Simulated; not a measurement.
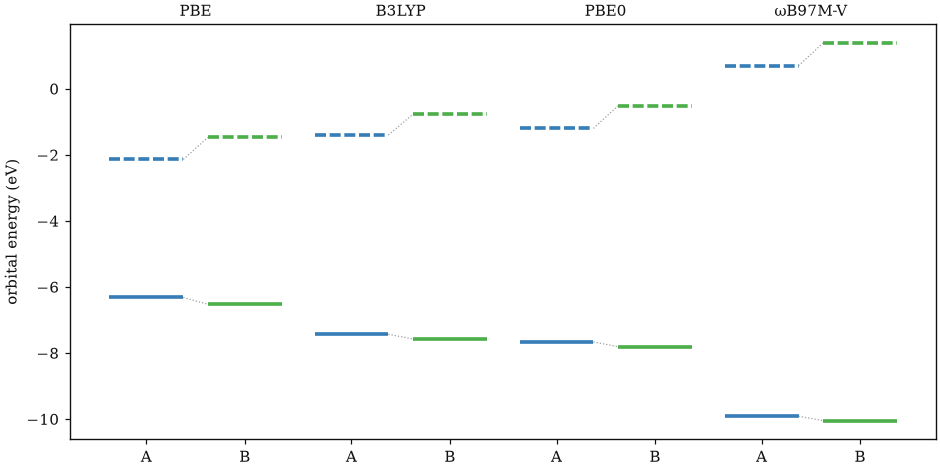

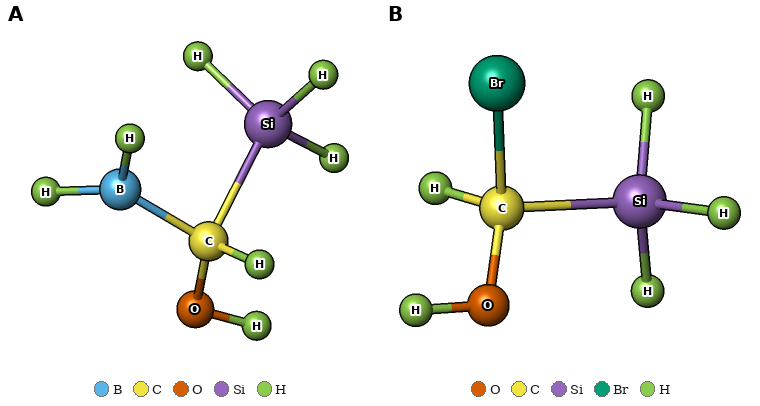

One change: A, CH₇BOSi (SMILES B[C@@H](O)[SiH3]), becomes B, CH₅BrOSi (SMILES O[C@H]([SiH3])Br). BH₂ on C is replaced by Br. HOMO (solid) and LUMO (dashed) computed in def2-TZVPP at PBE0-D4/def2-TZVP geometries, both minima by their frequencies, gas phase. Empty levels above zero depend strongly on the basis.

What does the change do to HOMO and LUMO?

PBE: the HOMO falls by 0.21 eV, the LUMO rises by 0.67 eV, and the separation goes from 4.18 to 5.05 eV. B3LYP: the HOMO falls by 0.14 eV, the LUMO rises by 0.63 eV, and the separation goes from 6.04 to 6.80 eV. PBE0: the HOMO falls by 0.14 eV, the LUMO rises by 0.68 eV, and the separation goes from 6.47 to 7.29 eV. ωB97M-V: the HOMO falls by 0.13 eV, the LUMO rises by 0.69 eV, and the separation goes from 10.61 to 11.43 eV.

Do the functionals agree on the effect?

They agree on the direction for both levels; the HOMO shift lies between −0.21 and −0.13 eV and the LUMO shift between 0.63 and 0.69 eV, while the separations themselves differ by up to 6.4 eV between functionals.
